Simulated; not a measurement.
**BPH$_{5}$Cl: geometry relaxation**

- system: BPH$_{5}$Cl
- method: RKS B3LYP-D4/cc-pVDZ

The input holds or restrains some coordinates. It belongs to a series of runs on one base structure; here: pulled along the bonds that form and break, towards end B. Figures and captions count atoms from 1; the log counts them from 0 in places.

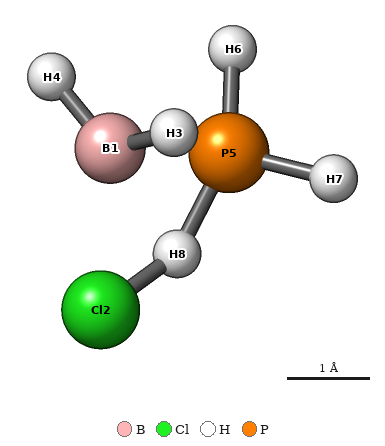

Fig. 1: The input geometry (ball-and-stick view, seen at a tilt; atoms are numbered from 1 in the order of the input).

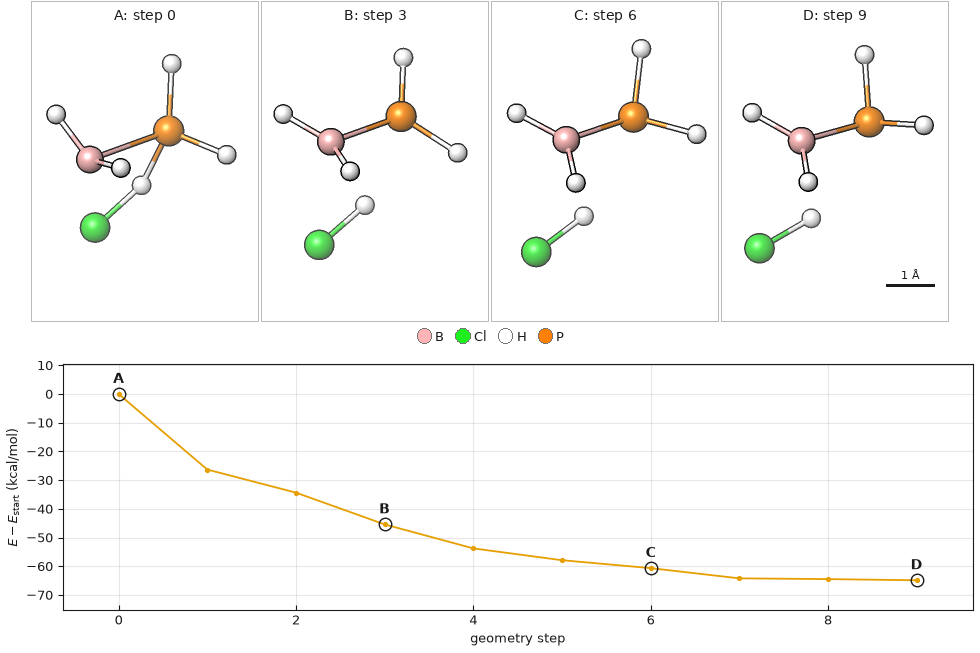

Fig. 2: Frames of the restrained relaxation (ball-and-stick view, seen at a tilt) above the curves, on which the letters mark them (the first geometry is step 0 here and step 1 in the log).

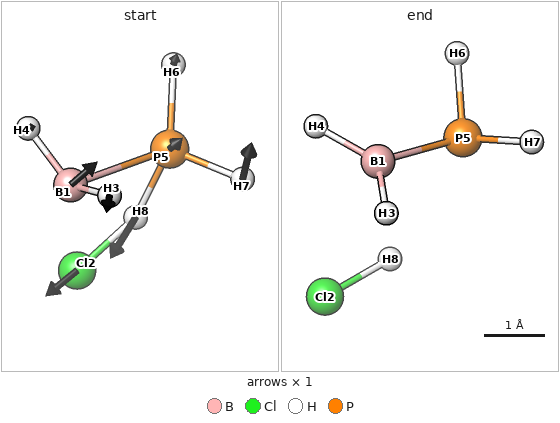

Fig. 3: Before (left) and after (right) the restrained relaxation, at one scale (ball-and-stick view, seen at a tilt). The black arrows give the displacements, at true length. The largest move after the best rigid fit is that of H8, 0.92 Å. By element the largest moves are H 0.92 Å, Cl 0.71 Å, B 0.61 Å, P 0.33 Å. Among the contacts that change: P5–H8 1.397 → 2.621 Å, B1–P5 2.210 → 1.907 Å, B1–H3 1.190 → 1.200 Å, P5–H6 1.420 → 1.426 Å. Bonds break: P5–H8 (1.40 → 2.62 Å). Among the angles that change: H3–B1–P5 97.0° → 119.5°, H4–B1–P5 101.2° → 119.5°, H6–P5–H7 109.4° → 99.6°. After 9 geometry steps the energy has fallen by 64.9 kcal/mol. Largest force component: 7.1 eV/Å at the start, 0.91 eV/Å at the end. (Atoms are counted from 1 in the order of the input.)

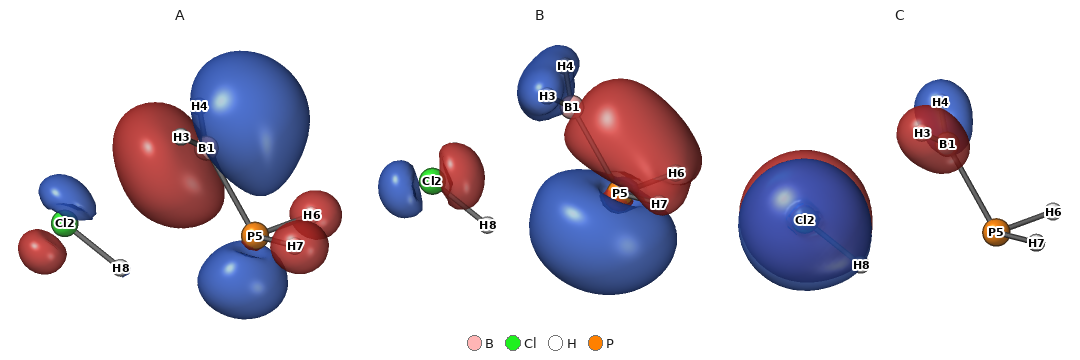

Fig. 4: Three frontier orbitals at ±0.1 Å⁻³ᐟ² (blue and red are the two phases). C is the HOMO−1 (−8.88 eV). B is the HOMO (−7.34 eV). A is the LUMO (−1.76 eV). By Hirshfeld shares it lies mainly on B1 (60 %) and P5 (15 %). The HOMO–LUMO gap is 5.58 eV between the orbital energies.

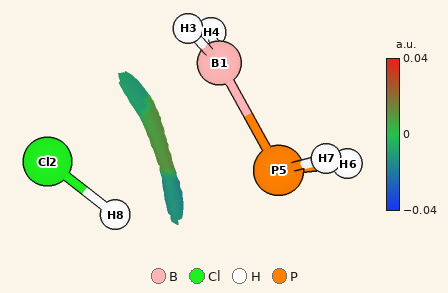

Fig. 5: Non-covalent interaction (NCI) plot: the surface where the reduced density gradient is 0.5, for densities under 0.05 a.u., coloured by sign(λ₂)ρ; seen at a tilt.

The input and output of the run follow.

Input file:
```yaml
crystal:
  periodic: [false, false, false]
  atoms:
    - { symbol: B, position_ang: [0.0, 0.0, 0.0] }
    - { symbol: Cl, position_ang: [0.0, 0.0, 2.21] }
    - { symbol: H, position_ang: [1.0305, 0.0, -0.595] }
    - { symbol: H, position_ang: [-1.0305, 0.0, -0.595] }
    - { symbol: P, position_ang: [0.0924, -2.0952, 0.6969] }
    - { symbol: H, position_ang: [-0.6759, -2.9172, -0.1694] }
    - { symbol: H, position_ang: [1.442, -2.5368, 0.6936] }
    - { symbol: H, position_ang: [0.0567, -1.2871, 1.8353] }
basis:
  gaussian: { orbitals: cc-pVDZ }
hamiltonian:
  xc: b3lyp
  dispersion: d4
relax:
  f_tol: 0.15
  max_steps: 25
  restrain:
    - { distance: [0, 4], at: 1.91, k: 30.0 }
    - { distance: [7, 1], at: 1.37, k: 30.0 }
    - { distance: [0, 1], at: 3.06, k: 30.0 }
    - { distance: [7, 4], at: 2.62, k: 30.0 }
output:
  orbitals: {}
```

Command:
```bash
dft run input.yaml --threads 1 --pin off --max-ram 2048MiB --backend cpu --events-out ev --progress --plain --runs-dir out
```

Output:
```
The last accepted step is kept in [file] (removed where the run ends without a failure and the disk answers)
Engine: dft, x86_64-unknown-linux-gnu
Functional definition: B3LYP
  parameter a0 = 0.2
  parameter ax = 0.72
  parameter ac = 0.81
  exchange = (1 - a0 - ax)*slater_x + ax*b88_x + a0*exact_x
  correlation = (1 - ac)*vwn_rpa_c + ac*lyp_c
833 factors; integrals over basis functions are off by at most 4.5e-4 eV
mean field evaluation 1: about -22565.5417 eV, gradient 1.8e1 eV
mean field evaluation 2: about -22565.5561 eV, gradient 1.9e1 eV
mean field evaluation 4: about -22566.8459 eV, gradient 7.8e-1 eV
mean field evaluation 8: about -22566.8665 eV, gradient 1.3e-2 eV
mean field -22566.86649636 eV, -829.3170473696 hartree, gradient 8.8e-6 eV, S^2 0.000000; 0 other end points of the search recorded, 0 dependent functions left out
the calculation of the forces begins
reference -22566.86671754 eV, -829.3170554981 hartree; 21, 21 occupied and 54, 54 virtual orbitals, 833 factors
relax step   1: F+E_penalty+E_count = -22567.14363810 eV  Δ(F+E_penalty+E_count) = +0.000e0 eV  max|allowed force component| = 7.103e0 eV/Å  E_restraint = 34.65315343 eV  max|allowed force component, restraints' pulls added| = 3.758e1 eV/Å  Δτ_max = 0.0000 Å  (25 SCF iters, accepted)
  distance B 0 - P 4 = 2.2100 Å
  distance H 7 - Cl 1 = 1.3417 Å
  distance B 0 - Cl 1 = 2.2100 Å
  distance H 7 - P 4 = 1.3965 Å
these checks for a lower state are left out or cut short: starts, cluster_reference, orbital_swaps, neighbouring_geometries, increment
833 factors; integrals over basis functions are off by at most 5.3e-4 eV
mean field evaluation 16: about -22567.1828 eV, gradient 1.1e1 eV
mean field -22568.02060411 eV, -829.3594600474 hartree, gradient 1.3e-5 eV, S^2 0.000000; 0 other end points of the search recorded, 0 dependent functions left out
[... from here on the field's lines of each further geometry are left out, up to the last ...]
relax step   2: F+E_penalty+E_count = -22568.28484646 eV  Δ(F+E_penalty+E_count) = -1.141e0 eV  max|allowed force component| = 3.765e0 eV/Å  E_restraint = 16.72681252 eV  max|allowed force component, restraints' pulls added| = 2.318e1 eV/Å  Δτ_max = 0.1949 Å  (33 SCF iters, accepted)
relax step   3: F+E_penalty+E_count = -22568.63353907 eV  Δ(F+E_penalty+E_count) = -3.487e-1 eV  max|allowed force component| = 3.649e0 eV/Å  E_restraint = 5.82275490 eV  max|allowed force component, restraints' pulls added| = 1.372e1 eV/Å  Δτ_max = 0.1947 Å  (32 SCF iters, accepted)
relax step   4: F+E_penalty+E_count = -22569.11331140 eV  Δ(F+E_penalty+E_count) = -4.798e-1 eV  max|allowed force component| = 2.541e0 eV/Å  E_restraint = 0.78294798 eV  max|allowed force component, restraints' pulls added| = 5.301e0 eV/Å  Δτ_max = 0.1947 Å  (33 SCF iters, accepted)
relax step   5: F+E_penalty+E_count = -22569.47565450 eV  Δ(F+E_penalty+E_count) = -3.623e-1 eV  max|allowed force component| = 1.306e0 eV/Å  E_restraint = 0.04569901 eV  max|allowed force component, restraints' pulls added| = 8.019e-1 eV/Å  Δτ_max = 0.1949 Å  (26 SCF iters, accepted)
relax step   6: F+E_penalty+E_count = -22569.65404816 eV  Δ(F+E_penalty+E_count) = -1.784e-1 eV  max|allowed force component| = 1.114e0 eV/Å  E_restraint = 0.03085579 eV  max|allowed force component, restraints' pulls added| = 8.360e-1 eV/Å  Δτ_max = 0.1999 Å  (28 SCF iters, accepted)
relax step   7: F+E_penalty+E_count = -22569.77376588 eV  Δ(F+E_penalty+E_count) = -1.197e-1 eV  max|allowed force component| = 1.042e0 eV/Å  E_restraint = 0.01787495 eV  max|allowed force component, restraints' pulls added| = 1.708e0 eV/Å  Δτ_max = 0.1987 Å  (28 SCF iters, accepted)
relax step   8: F+E_penalty+E_count = -22569.92820066 eV  Δ(F+E_penalty+E_count) = -1.544e-1 eV  max|allowed force component| = 9.250e-1 eV/Å  E_restraint = 0.01523757 eV  max|allowed force component, restraints' pulls added| = 3.470e-1 eV/Å  Δτ_max = 0.1998 Å  (26 SCF iters, accepted)
relax step   9: F+E_penalty+E_count = -22569.93956846 eV  Δ(F+E_penalty+E_count) = -1.137e-2 eV  max|allowed force component| = 9.253e-1 eV/Å  E_restraint = 0.01317110 eV  max|allowed force component, restraints' pulls added| = 1.581e-1 eV/Å  Δτ_max = 0.1336 Å  (26 SCF iters, accepted)
the calculation of the forces begins
reference -22569.72690347 eV, -829.4221653920 hartree; 21, 21 occupied and 54, 54 virtual orbitals, 833 factors
relax step  10: F+E_penalty+E_count = -22569.95733662 eV  Δ(F+E_penalty+E_count) = -1.777e-2 eV  max|allowed force component| = 9.074e-1 eV/Å  E_restraint = 0.01398316 eV  max|allowed force component, restraints' pulls added| = 5.312e-2 eV/Å  Δτ_max = 0.1594 Å  (26 SCF iters, accepted)
  distance B 0 - P 4 = 1.9071 Å
  distance H 7 - Cl 1 = 1.3399 Å
  distance B 0 - Cl 1 = 3.0644 Å
  distance H 7 - P 4 = 2.6214 Å
833 factors; integrals over basis functions are off by at most 4.9e-4 eV
mean field evaluation 96: about -22569.7267 eV, gradient 2.3e-5 eV
mean field -22569.72666826 eV, -829.4221567482 hartree, gradient 1.9e-5 eV, S^2 0.000000; 1 other end points of the search recorded, 0 dependent functions left out
the calculation of the forces begins
reference -22569.72690347 eV, -829.4221653920 hartree; 21, 21 occupied and 54, 54 virtual orbitals, 833 factors
Total energy: -22569.95757183 eV, -829.4306422980 hartree
Atom 0 at     0.097674    -0.532419    -0.246684 Å, force     0.028783    -0.103661    -0.076316 eV/Å
Atom 1 at    -0.171474     0.547279     2.608497 Å, force     0.073649    -0.875578     0.071466 eV/Å
Atom 2 at     1.087862     0.144598    -0.293570 Å, force     0.010356    -0.016400    -0.019072 eV/Å
Atom 3 at    -0.968143    -0.094434    -0.590200 Å, force     0.014235    -0.009588     0.053124 eV/Å
Atom 4 at     0.203175    -2.301979     0.456603 Å, force    -0.053232     0.105487    -0.037305 eV/Å
Atom 5 at    -0.723908    -3.019437    -0.355033 Å, force     0.024560    -0.011023     0.017286 eV/Å
Atom 6 at     1.425211    -2.794460    -0.084661 Å, force     0.008500     0.003340    -0.016675 eV/Å
Atom 7 at    -0.035197    -0.785448     2.581448 Å, force    -0.106852     0.907423     0.007492 eV/Å
Dipole moment:     0.049499    -0.319222    -0.137399 e Å
```

Trajectory as extended XYZ (Å, eV, eV/Å), 10 frames, from step=1 to step=10:
```
8
Properties=species:S:1:pos:R:3:forces:R:3 step=1 energy=-22567.14364
B     0.0000    0.0000    0.0000    0.3772  -3.7144   0.3848
Cl    0.0000    0.0000    2.2100    0.1149   7.1029   1.4316
H     1.0305    0.0000   -0.5950    0.5446   1.2397   0.5017
H    -1.0305    0.0000   -0.5950   -0.5984   0.8845   0.5837
P     0.0924   -2.0952    0.6969    0.2418  -2.1870  -4.8169
H    -0.6759   -2.9172   -0.1694    0.2214  -0.5687   0.0443
H     1.4420   -2.5368    0.6936    0.0265  -0.3012  -0.5878
H     0.0567   -1.2871    1.8353   -0.9279  -2.4557   2.4585
8
Properties=species:S:1:pos:R:3:forces:R:3 step=2 energy=-22568.28485
B     0.0051   -0.1036   -0.1169    0.2493  -3.7646   0.4129
Cl    0.0014    0.0757    2.3896    0.1428   2.9176   0.3871
H     1.0492    0.0134   -0.6026    1.0587   1.4148   0.1020
H    -1.0476    0.0091   -0.6005   -0.9410   0.9437   0.1948
P     0.1053   -2.1266    0.5169    0.6147   2.2586   1.1486
H    -0.6867   -2.9437   -0.1921   -0.6588  -1.5816  -1.2949
H     1.4469   -2.5452    0.6813    0.0631  -0.4331  -0.8595
H     0.0416   -1.2155    2.0006   -0.5289  -1.7555  -0.0909
8
Properties=species:S:1:pos:R:3:forces:R:3 step=3 energy=-22568.63354
B     0.0099   -0.2140   -0.2287    0.0936  -3.6493   0.0413
Cl    0.0022    0.1322    2.5204    0.0975   1.0891   0.4411
H     1.0668    0.0338   -0.6045    1.1311   1.4443   0.1045
H    -1.0621    0.0222   -0.6010   -0.8692   0.8208  -0.0098
P     0.1250   -2.1360    0.3550    1.4076   3.5141   1.9286
H    -0.7021   -2.9707   -0.2175   -1.4270  -2.2787  -1.4519
H     1.4477   -2.5512    0.6683   -0.1756  -0.4640  -0.8184
H     0.0277   -1.1527    2.1844   -0.2578  -0.4763  -0.2354
8
Properties=species:S:1:pos:R:3:forces:R:3 step=4 energy=-22569.11331
B     0.0142   -0.3187   -0.3298    0.2178  -2.2133  -0.2876
Cl    0.0030    0.1924    2.6161    0.0417   0.1849   0.4228
H     1.0895    0.0723   -0.5943    0.3717   1.0469   0.3198
H    -1.0775    0.0394   -0.6002   -0.2646   0.4131  -0.1038
P     0.1622   -2.1337    0.1996    1.1929   2.5413   0.9483
H    -0.7315   -3.0187   -0.2364   -1.1076  -1.7719  -0.4932
H     1.4442   -2.5651    0.6490   -0.3397  -0.4341  -0.6799
H     0.0111   -1.1041    2.3723   -0.1122   0.2331  -0.1264
8
Properties=species:S:1:pos:R:3:forces:R:3 step=5 energy=-22569.47565
B     0.0344   -0.3673   -0.4177    0.7171  -0.7197   0.1335
Cl    0.0088    0.2590    2.6042   -0.0649  -0.9637   0.3568
H     1.1016    0.2296   -0.4800   -0.6351  -0.0909   0.1432
H    -1.0641    0.0625   -0.6286    0.0726   0.0011  -0.1887
P     0.2007   -2.1484    0.1073    0.1594   1.0306   0.0060
H    -0.7722   -3.1203   -0.1249   -0.0610  -0.3507   0.0211
H     1.4540   -2.6626    0.5242   -0.2156  -0.2129  -0.4015
H    -0.0481   -1.0887    2.4918    0.0275   1.3062  -0.0705
8
Properties=species:S:1:pos:R:3:forces:R:3 step=6 energy=-22569.65405
B     0.0283   -0.4058   -0.3467    0.6054  -0.6571  -0.1458
Cl   -0.0050    0.4055    2.6173   -0.0028  -0.9302   0.2099
H     1.0728    0.2161   -0.3514   -0.4525  -0.0658   0.1092
H    -1.0573    0.0295   -0.6016    0.0132   0.0180  -0.0974
P     0.1575   -2.1948    0.1889   -0.1439   0.2650   0.4195
H    -0.7350   -3.1914   -0.3079    0.3271   0.2425   0.0229
H     1.4524   -2.7584    0.3965   -0.2907   0.0139  -0.4901
H     0.0014   -0.9369    2.4813   -0.0558   1.1136  -0.0280
8
Properties=species:S:1:pos:R:3:forces:R:3 step=7 energy=-22569.77377
B     0.0380   -0.4382   -0.3019    0.2597  -0.6826  -0.2098
Cl   -0.0202    0.5050    2.6179   -0.0147  -0.8731   0.1396
H     1.0575    0.1947   -0.2744   -0.1258   0.0778   0.0129
H    -1.0370   -0.0051   -0.5986   -0.0261   0.0886  -0.0422
P     0.1228   -2.2241    0.3132    0.3457  -1.0424  -0.0861
H    -0.7008   -3.2100   -0.4110    0.5472   0.9126   0.3722
H     1.4671   -2.8233    0.2093   -0.9416   0.5601  -0.1824
H    -0.0122   -0.8354    2.5219   -0.0444   0.9591  -0.0043
8
Properties=species:S:1:pos:R:3:forces:R:3 step=8 energy=-22569.92820
B     0.0819   -0.5074   -0.3083    0.0354  -0.0348   0.1958
Cl   -0.0129    0.5001    2.5844   -0.1520  -0.8036   0.2094
H     1.0556    0.2015   -0.2827   -0.0598  -0.1264  -0.1713
H    -0.9996   -0.0756   -0.6162    0.0756  -0.0426  -0.0509
P     0.1879   -2.2572    0.4248    0.0089  -0.0514  -0.0295
H    -0.7030   -3.0689   -0.3367    0.0513   0.0655  -0.0479
H     1.4445   -2.7947    0.0128   -0.0786   0.0682  -0.0408
H    -0.1391   -0.8340    2.5983    0.1191   0.9250  -0.0649
8
Properties=species:S:1:pos:R:3:forces:R:3 step=9 energy=-22569.93957
B     0.0718   -0.5210   -0.2627    0.0115  -0.1886  -0.0373
Cl   -0.1139    0.5386    2.6060    0.0764  -0.8873   0.0774
H     1.0773    0.1278   -0.3529   -0.0090   0.0101   0.0391
H    -1.0007   -0.0553   -0.5338   -0.0131  -0.0019  -0.0683
P     0.1319   -2.2954    0.4331    0.1542   0.1026   0.0784
H    -0.6645   -3.0600   -0.4643   -0.0621   0.0370  -0.0116
H     1.4265   -2.7729    0.0733   -0.0426   0.0027  -0.0811
H    -0.0132   -0.7981    2.5777   -0.1154   0.9253   0.0033
8
Properties=species:S:1:pos:R:3:forces:R:3 step=10 energy=-22569.95734
B     0.0977   -0.5324   -0.2467    0.0288  -0.1037  -0.0763
Cl   -0.1715    0.5473    2.6085    0.0736  -0.8756   0.0715
H     1.0879    0.1446   -0.2936    0.0104  -0.0164  -0.0191
H    -0.9681   -0.0944   -0.5902    0.0142  -0.0096   0.0531
P     0.2032   -2.3020    0.4566   -0.0532   0.1055  -0.0373
H    -0.7239   -3.0194   -0.3550    0.0246  -0.0110   0.0173
H     1.4252   -2.7945   -0.0847    0.0085   0.0033  -0.0167
H    -0.0352   -0.7854    2.5814   -0.1069   0.9074   0.0075
```

Key numbers:

```json
{"quantity": "outcome", "value": "converged under the restraints of the input"}
{"quantity": "total energy", "value": "−22569.9576 eV"}
{"quantity": "mean-field energy", "value": "−22569.7269 eV"}
{"quantity": "largest force (length of the vector) at the end, held atoms and coordinates included", "value": "0.914 eV/Å"}
{"quantity": "hardware", "value": "1 thread of AMD EPYC (Zen 5), 32 GiB of memory available, shared host"}
{"quantity": "wall time", "value": "12 s"}
{"quantity": "peak memory", "value": "0.17 GiB"}
```
